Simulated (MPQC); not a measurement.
**C3H2O (propiolaldehyde) at HF/6-311+G(d,p)**

Aim: the energy change on altering one bond length of C3H2O (propiolaldehyde) at HF/6-311+G**, from 2 runs. 

Program for the calculation: MPQC 2.3.1.

### 1 Starting point

C3H2O has 6 atoms, charge 0, and is taken as a singlet. As SMILES, `C#CC=O`. Geometry: relaxed at PBE0-D4/def2-TZVP.

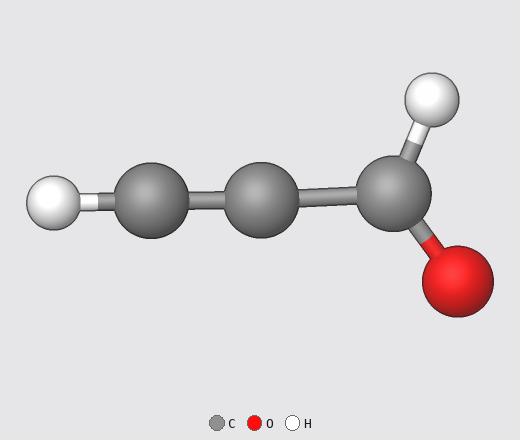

Viewed from a chosen angle; carbon grey, oxygen red, hydrogen white.

### 2 A single-point energy at HF/6-311+G(d,p)

Input file input.in:

```
molecule<Molecule>: (
  symmetry = c1
  unit = angstrom
  { atoms geometry } = {
    C  [ -0.362100     1.068300    -1.031800 ]
    C  [ -0.096200     0.205600    -0.238600 ]
    C  [ 0.272800    -0.794900     0.734400 ]
    O  [ -0.319100    -1.829900     0.889400 ]
    H  [ -0.613300     1.822400    -1.741500 ]
    H  [ 1.160000    -0.535700     1.342000 ]
  }
)
basis<GaussianBasisSet>: (
  name = "6-311+G**"
  molecule = $:molecule
  basisdir = "."
  puream = yes
)
mpqc: (
  checkpoint = no
  savestate = no
  restart = no
  do_energy = yes
  do_gradient = no
  optimize = no
  mole<CLHF>: (
    molecule = $:molecule
    basis = $:basis
    total_charge = 0
    memory = 1000000000
    print_evals = yes
    print_npa = yes
    maxiter = 120
    value_accuracy = 1e-08
    guess_wavefunction<CLHF>: (
      molecule = $:molecule
      total_charge = 0
      memory = 1000000000
      value_accuracy = 1e-3
      basis<GaussianBasisSet>: (
        name = "MINI (Huzinaga)"
        molecule = $:molecule
      )
    )
  )
)
```

The basis set 6-311+G** is read from a file made from the Basis Set Exchange's data (not shown).

Launch:

```sh
$ mpqc input.in > input.out
```

The program printed:

```text
MPQC: Massively Parallel Quantum Chemistry
                                   Version 2.3.1

  Using IntegralV3 by default for molecular integrals evaluation

      CLSCF::init: total charge = 0

      docc = [ 14 ]
      nbasis = 22

  CLSCF::init: total charge = 0

  docc = [ 14 ]
  nbasis = 100

  Molecular formula C3H2O

  MPQC options:
    matrixkit     = <ReplSCMatrixKit>
    restart       = no
    checkpoint    = no
    savestate     = no
    do_energy     = yes
    do_gradient   = no
    optimize      = no
    write_pdb     = no
    print_mole    = yes
    print_timings = yes

  SCF::compute: energy accuracy = 1.0000000e-08

  nuclear repulsion energy =   89.2712772906

  integral intermediate storage = 517228 bytes
  integral cache = 999401972 bytes
  Projecting guess wavefunction into the present basis set

      SCF::compute: energy accuracy = 1.0000000e-03

      nuclear repulsion energy =   89.2712772906
[... 11 lines left out ...]
      iter     2 energy = -188.0186167357 delta = 8.07268e-02
[... 7 lines left out ...]
      total scf energy = -188.0427832488
[... 14 lines left out ...]
  iter     4 energy = -189.5909651993 delta = 9.35969e-03
[... 3 lines left out ...]
  iter     8 energy = -189.5923565566 delta = 2.66788e-04
[... 3 lines left out ...]
  iter    12 energy = -189.5923607757 delta = 5.53374e-06
[... 3 lines left out ...]
  iter    16 energy = -189.5923607991 delta = 1.87896e-07
[... 14 lines left out ...]
Value of the MolecularEnergy: -189.5923607991
[... 39 lines left out ...]
  SCF Parameters:
    maxiter = 120
    density_reset_frequency = 10
    level_shift = 0.000000

  CLSCF Parameters:
    charge = 0
    ndocc = 14
    docc = [ 14 ]

                             CPU  Wall
mpqc:                      58.45 58.46
  NAO:                      0.02  0.02
  calc:                    58.42 58.43
[... 6 lines of this table left out ...]
        ao_gmat:           57.29 57.30
        init pmax:          0.00  0.00
        local data:         0.01  0.01
        setup:              0.00  0.00
        sum:                0.00  0.00
        symm:               0.02  0.02
[... 6 lines of this table left out ...]
          ao_gmat:          0.07  0.07
          init pmax:        0.00  0.00
          local data:       0.00  0.00
          setup:            0.00  0.00
          sum:              0.00  0.00
          symm:             0.00  0.00
  input:                    0.01  0.01
```

Run time: 59 s. Hardware: 1 thread of Arm Neoverse N1, shared host; peak memory 0.51 GiB.

### 3 The distorted shape at the same level

Input file input.in:

```
% emacs should use -*- KeyVal -*- mode
molecule<Molecule>: (
   symmetry = c1
   unit = angstrom
   { atoms geometry } = {
      C  [ 0.348168       2.310279      -1.217797 ]
      C  [ 0.614068       1.447579      -0.424597 ]
      C  [ 0.983068       0.447079       0.548403 ]
      O  [ -0.319100      -1.829900       0.889400 ]
      H  [ 0.096968       3.064379      -1.927497 ]
      H  [ 1.870268       0.706279       1.156003 ]
   }
)
basis<GaussianBasisSet>: (
   name = "6-311+G**"
   molecule = $:molecule
   basisdir = "."
   puream = yes
)
mpqc: (
   checkpoint = no
   savestate = no
   restart = no
   do_energy = yes
   do_gradient = no
   optimize = no
   mole<CLHF>: (
      molecule = $:molecule
      basis = $:basis
      total_charge = 0
      memory = 1000000000
      print_evals = yes
      print_npa = yes
      maxiter = 120
      value_accuracy = 1e-08
      guess_wavefunction<CLHF>: (
         molecule = $:molecule
         total_charge = 0
         memory = 1000000000
         value_accuracy = 1e-3
         basis<GaussianBasisSet>: (
            name = "STO-3G"
            molecule = $:molecule
         )
      )
   )
)
```

The basis set 6-311+G** is read from a file made from the Basis Set Exchange's data (not shown).

Launch:

```sh
$ mpqc -o input.out input.in
```

The program printed:

```text
MPQC: Massively Parallel Quantum Chemistry
                                   Version 2.3.1

  Using IntegralV3 by default for molecular integrals evaluation

      CLSCF::init: total charge = 0

      docc = [ 14 ]
      nbasis = 22

  CLSCF::init: total charge = 0

  docc = [ 14 ]
  nbasis = 100

  Molecular formula C3H2O

  MPQC options:
    matrixkit     = <ReplSCMatrixKit>
    restart       = no
    checkpoint    = no
    savestate     = no
    do_energy     = yes
    do_gradient   = no
    optimize      = no
    write_pdb     = no
    print_mole    = yes
    print_timings = yes

  SCF::compute: energy accuracy = 1.0000000e-08

  nuclear repulsion energy =   70.9149533883

  integral intermediate storage = 517228 bytes
  integral cache = 999401972 bytes
  Projecting guess wavefunction into the present basis set

      SCF::compute: energy accuracy = 1.0000000e-03

      nuclear repulsion energy =   70.9149533883
[... 11 lines left out ...]
      iter     2 energy = -185.2360855371 delta = 1.78689e-01
[... 4 lines left out ...]
      iter     7 energy = -186.6989641306 delta = 3.53027e-02
[... 19 lines left out ...]
  iter     1 energy = -188.8112922385 delta = 2.66603e-01
[... 4 lines left out ...]
  iter     6 energy = -189.2953371929 delta = 5.43553e-04
[... 4 lines left out ...]
  iter    11 energy = -189.2953588109 delta = 1.69154e-05
[... 4 lines left out ...]
  iter    16 energy = -189.2953588916 delta = 9.44578e-07
[... 4 lines left out ...]
  iter    21 energy = -189.2953589427 delta = 3.32312e-07
[... 15 lines left out ...]
Value of the MolecularEnergy: -189.2953589427
[... 39 lines left out ...]
  SCF Parameters:
    maxiter = 120
    density_reset_frequency = 10
    level_shift = 0.000000

  CLSCF Parameters:
    charge = 0
    ndocc = 14
    docc = [ 14 ]

                             CPU  Wall
mpqc:                      66.32 66.33
  NAO:                      0.02  0.02
  calc:                    66.28 66.29
[... 6 lines of this table left out ...]
        ao_gmat:           65.10 65.11
        init pmax:          0.00  0.00
        local data:         0.02  0.02
        setup:              0.00  0.00
        sum:                0.00  0.00
        symm:               0.03  0.03
[... 6 lines of this table left out ...]
          ao_gmat:          0.02  0.02
          init pmax:        0.00  0.00
          local data:       0.00  0.00
          setup:            0.00  0.00
          sum:              0.00  0.00
          symm:             0.00  0.00
  input:                    0.02  0.02
```

It took 67 s on 1 thread of Arm Neoverse N1, shared host; peak memory 0.51 GiB.

### 4 Results

At HF/6-311+G**:

| quantity | value |
| --- | --- |
| first shape: total energy | -189.59236 Eh |
| first shape: HOMO energy | -11.68 eV |
| first shape: LUMO energy | 1.60 eV |
| first shape: HOMO–LUMO gap | 13.27 eV |
| distorted shape: total energy | -189.29536 Eh |
| distorted shape: HOMO energy | -10.20 eV |
| distorted shape: LUMO energy | -0.01 eV |
| distorted shape: HOMO–LUMO gap | 10.19 eV |
| energy change with the C3–O4 bond stretched from 1.202 to 2.645 Å | 8.082 eV |

What this shows: One bond (distorted shape) is far stretched, which a spin-restricted single reference describes badly; a broken-symmetry solution may lie lower. With the C3–O4 bond stretched from 1.202 to 2.645 Å the energy rises by 8.08 eV (186 kcal/mol). The first shape isn't relaxed at this level, so the change isn't measured from a minimum. A restricted reference can't describe the breaking bond well at this length.
